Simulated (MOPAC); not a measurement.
**AlSiH3ClF (SMILES [F][Al]([SiH3])[Cl]): AM1**

Aim: the vertical ionisation energy of AlSiH3ClF at AM1, from 2 runs. 

Program for the calculation: MOPAC 23.2.5.

3 further runs of the same task are left out: 3 set aside as unsound or not needed.

**1. The molecule**

The species is AlSiH3ClF (7 atoms), meant as a singlet with charge 0. SMILES: `[F][Al]([SiH3])[Cl]`. Geometry: optimised at AM1.

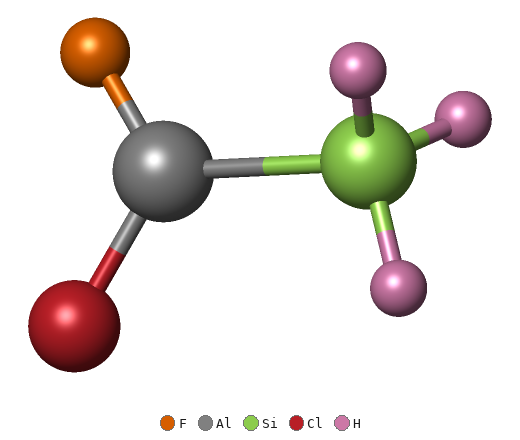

Viewed from a chosen angle; fluorine orange, aluminium grey, silicon green, chlorine red, hydrogen pink.

**2. Vibrational wavenumbers at AM1**

The input, run.mop:

```
FORCE THERMO(298,398,100) AM1 AUX(PRECISION=9) THREADS=1
job AlClFH3Si

F     -0.553000 +1    -2.454005 +1     0.734860 +1
Al    -0.796847 +1    -1.100352 +1    -0.061717 +1
Si     0.669324 +1     0.843210 +1     0.069932 +1
Cl    -2.335026 +1    -1.075340 +1    -1.149697 +1
H      2.006200 +1     0.433532 +1    -0.359289 +1
H      0.685418 +1     1.302986 +1     1.458382 +1
H      0.132784 +1     1.876644 +1    -0.814432 +1
```

On the command line:

```bash
mopac run.mop
```

run.out:

```text
MOPAC v23.2.5
AM1 CALCULATION RESULTS
[...]
           Empirical Formula: H3 F Al Si Cl  =     7 atoms
      MOLECULAR POINT GROUP   :   Cs
[...]
 DIPOLE           X         Y         Z       TOTAL
 POINT-CHG.     1.855     1.682     0.003     2.504
 HYBRID        -1.224    -0.689    -0.001     1.404
 SUM            0.631     0.994     0.002     1.177
          GRADIENT NORM =   0.07842
[...]
          ZERO POINT ENERGY      18.198 KCAL/MOL
[...]
 FREQUENCY           113.50         Si3 -- H 6         +33.5% (308.9%)      0.0%
[...]
 FREQUENCY           138.38         Al2 -- Si3         +36.9% (278.0%)      0.1%
[...]
 FREQUENCY          1105.43         F 1 -- Al2         +71.7% ( 99.9%)    100.0%
[...]
 FREQUENCY          2246.09         Si3 -- H 7         +99.4% ( 99.9%)    100.0%
[...]
 FREQUENCY          2253.97         Si3 -- H 6         +52.1% ( 71.8%)     98.0%
[...]
 FREQUENCY          2254.32         Si3 -- H 5         +52.0% ( 72.6%)     98.4%
[...]
   TEMP. (K)   PARTITION FUNCTION   H.O.F.    ENTHALPY  HEAT CAPACITY ENTROPY
                                   KCAL/MOL   CAL/MOLE    CAL/K/MOL  CAL/K/MOL
 298.00  VIB.     0.2024D+02                  2357.8480    15.1694    13.8886
         ROT.     0.2375D+06                   888.2803     2.9808    27.5783
         INT.     0.4806D+07                  3246.1283    18.1502    41.4669
         TRA.     0.1154D+28                  1480.4672     4.9680    40.0680
         TOT.                     -131.982    4726.5954    23.1182    81.5348
 298.00  VIB.     0.2024D+02                  2357.8480    15.1694    13.8886
         ROT.     0.2375D+06                   888.2803     2.9808    27.5783
[...]
           FORCE CONSTANT IN CARTESIAN COORDINATES (Millidynes/A)
    ATOM   CHEMICAL       X               Y               Z
   NUMBER   SYMBOL  FORCE CONSTANT  FORCE CONSTANT  FORCE CONSTANT
      1       F        8.140699        0.412861        0.082522
      2      Al        8.867330        4.060001        0.631648
      3      Si        3.926599        3.466134        4.138335
      4      Cl        0.935624        2.837977        0.053825
      5       H        0.357470        0.926078        2.042802
      6       H        0.358802        0.929977        2.037571
      7       H        2.682862        0.392363        0.220225
[...]
 * JOB ENDED NORMALLY *
[...]
```

Wall time 0.04 s (1 thread of Intel Xeon 6975P-C (Granite Rapids), shared host).

**3. The doublet cation: a single-point energy at AM1**

The input, job.mop:

```
AM1 DISP UHF CHARGE=1 1SCF THREADS=1 AUX(PRECISION=6)
AlClFH3Si, AM1

F     -0.553000 1    -2.454005 1     0.734860 1
Al    -0.796847 1    -1.100352 1    -0.061717 1
Si     0.669324 1     0.843210 1     0.069932 1
Cl    -2.335026 1    -1.075340 1    -1.149697 1
H      2.006200 1     0.433532 1    -0.359289 1
H      0.685418 1     1.302986 1     1.458382 1
H      0.132784 1     1.876644 1    -0.814432 1
```

On the command line:

```bash
mopac job.mop
```

job.out:

```text
MOPAC v23.2.5
AM1 CALCULATION RESULTS
[...]
           Empirical Formula: H3 F Al Si Cl  =     7 atoms
      MOLECULAR POINT GROUP   :   Cs
[...]
     SCF FIELD WAS ACHIEVED
[...]
                              SUM =         97.18787 KCAL/MOL = FINAL HEAT OF FORMATION
          TOTAL ENERGY            =      -1026.88798 EV
          ELECTRONIC ENERGY       =      -2098.32339 EV
          CORE-CORE REPULSION     =       1071.43541 EV
          COSMO AREA              =        136.73 SQUARE ANGSTROMS
          COSMO VOLUME            =        129.65 CUBIC ANGSTROMS
          IONIZATION POTENTIAL    =         16.153766 EV
          ALPHA SOMO LUMO (EV)    =        -16.154 -7.668
          BETA  SOMO LUMO (EV)    =        -17.637 -9.767
          NO. OF ALPHA ELECTRONS  =         12
          NO. OF BETA  ELECTRONS  =         11
          MOLECULAR WEIGHT        =        112.5421         POINT GROUP:  Cs
[...]
                             CARTESIAN COORDINATES
   1    F       -0.553000000    -2.454005000     0.734860000
   2   Al       -0.796847000    -1.100352000    -0.061717000
   3   Si        0.669324000     0.843210000     0.069932000
   4   Cl       -2.335026000    -1.075340000    -1.149697000
   5    H        2.006200000     0.433532000    -0.359289000
   6    H        0.685418000     1.302986000     1.458382000
   7    H        0.132784000     1.876644000    -0.814432000
           Empirical Formula: H3 F Al Si Cl  =     7 atoms
      MOLECULAR POINT GROUP   :   Cs
[...]
              NET ATOMIC CHARGES AND DIPOLE CONTRIBUTIONS
  ATOM NO.   TYPE          CHARGE      No. of ELECS.   s-Pop       p-Pop
    1          F          -0.222027        7.2220     1.86414     5.35789
    2         Al           0.700675        2.2993     0.92623     1.37310
    3         Si           0.707268        3.2927     0.94188     2.35085
    4         Cl           0.027416        6.9726     1.96959     5.00300
    5          H          -0.069691        1.0697     1.06969
    6          H          -0.069728        1.0697     1.06973
    7          H          -0.073913        1.0739     1.07391
 DIPOLE           X         Y         Z       TOTAL
 POINT-CHG.     2.901     4.107     0.135     5.030
 HYBRID         0.032    -1.051     0.506     1.167
 SUM            2.933     3.056     0.641     4.284
[...]
                    (S**2)  =    0.767248
[...]
 * JOB ENDED NORMALLY *
[...]
```

Run time: 0.04 s. Hardware: 1 thread of Intel Xeon 6975P-C (Granite Rapids), shared host.

**4. What came out**

At AM1:

```
                                          quantity            value
                     run 2, AM1: heat of formation  -132.0 kcal/mol
            run 2, AM1: lowest harmonic wavenumber         114 cm⁻¹
           run 2, AM1: highest harmonic wavenumber        2254 cm⁻¹
                     run 2, AM1: zero-point energy      76.1 kJ/mol
                      doublet cation: total energy     -37.73744 Eh
        doublet cation: HOMO energy (over α and β)        -16.15 eV
        doublet cation: LUMO energy (over α and β)         -9.77 eV
                 doublet cation: heat of formation    97.2 kcal/mol
                              doublet cation: ⟨S²⟩            0.767
vertical ionisation energy (to the doublet cation)         9.938 eV
```

What this shows: Removing an electron at fixed nuclei costs 9.94 eV (959 kJ/mol). All 15 modes (run 2, AM1) are real, so the shape is a minimum at this level.
